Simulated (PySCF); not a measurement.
C$_{2}$H$_{2}$F$_{6}$Si (Si(CF3)2H2)

Input file:

```
{"job": {"kind": "nmr", "xc": "PBE0", "basis": "pcSseg-1"}, "charge": 0, "multiplicity": 1}
Si    -0.659684     0.029675    -0.501756
C     -0.684912    -0.156415     1.420166
F     -1.945059    -0.207476     1.873624
F     -0.082021     0.874152     2.022262
F     -0.066257    -1.274924     1.816159
C      1.191091     0.110632    -1.047360
F      1.850346    -1.009943    -0.732482
F      1.826872     1.132286    -0.463864
F      1.289953     0.277750    -2.373636
H     -1.326052     1.303079    -0.871373
H     -1.296226    -1.164306    -1.110860
```

Launched as:

```sh
OMP_NUM_THREADS=1 python probes_run.py task.json out
```

Geometry: PBE0-D3(BJ)/def2-SVP.

All numbers below come from PBE0/pcSseg-1, SCF density, gas phase, non-relativistic in PySCF.

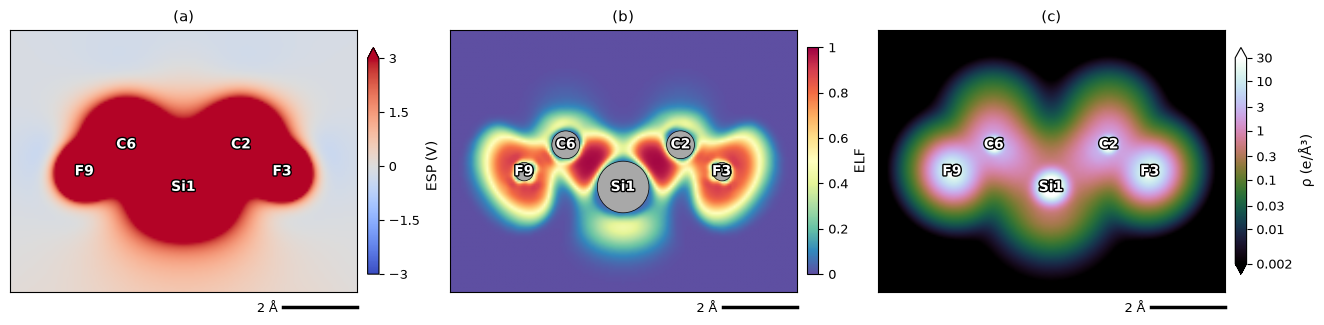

Figure 1. (a) electrostatic potential; (b) ELF; (c) electron density on the plane of atoms Si1, C2 and F3. Grey discs cover the atomic cores in the ELF map.

### Read the bonding off the picture.

- Atoms in the plane: Si, C and F.
- C–F (1.34 Å): the density is about 2.4 e/Å³ at the midpoint; the ELF peaks at about 0.85 between the atoms (a polar covalent bond).
- C–Si (1.93 Å): ρ is about 0.96 e/Å³ halfway; the ELF peaks at about 1 between the atoms: localised, covalent bonding.
- The ELF also peaks beside F9 and F3, away from the bonds: lone-pair regions.
- In this plane, outside the dense part of the molecule, the potential is most negative (−0.4 V) near F3 and F9.

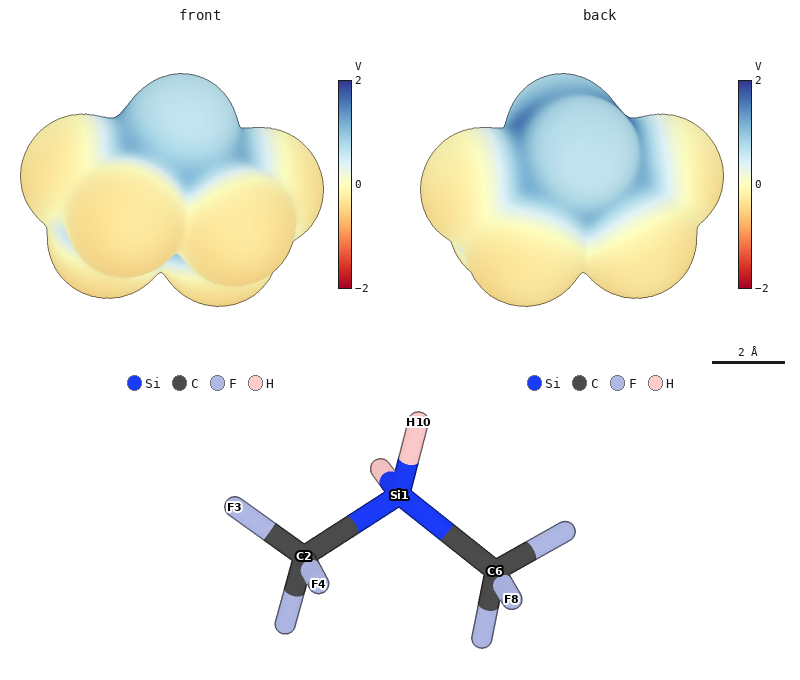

Figure 2. The electrostatic potential painted on the density surface at 0.001 e/bohr³, seen from the front and from behind; red is negative and blue positive. The bare structure is drawn below in the same view.

### Which sites attract a positive test charge, and which a negative one?

A positive charge is drawn to the negative regions and a negative charge to the positive ones. The most negative region (about −0.4 V, or −9 kcal/mol for a unit charge) lies over F4, F5, F7 and F8, the most positive (about +1.5 V, or +35 kcal/mol for a unit charge) over Si1.

### How polar is the molecule by this calculation?

Its dipole moment is 2.16 D.

Cost: the PBE0/pcSseg-1 NMR shielding run behind this (11 atoms in its input) needed 23 s (wall time) on one thread of Arm Neoverse V2, with a peak memory of 1 GiB. The host was shared with other jobs.
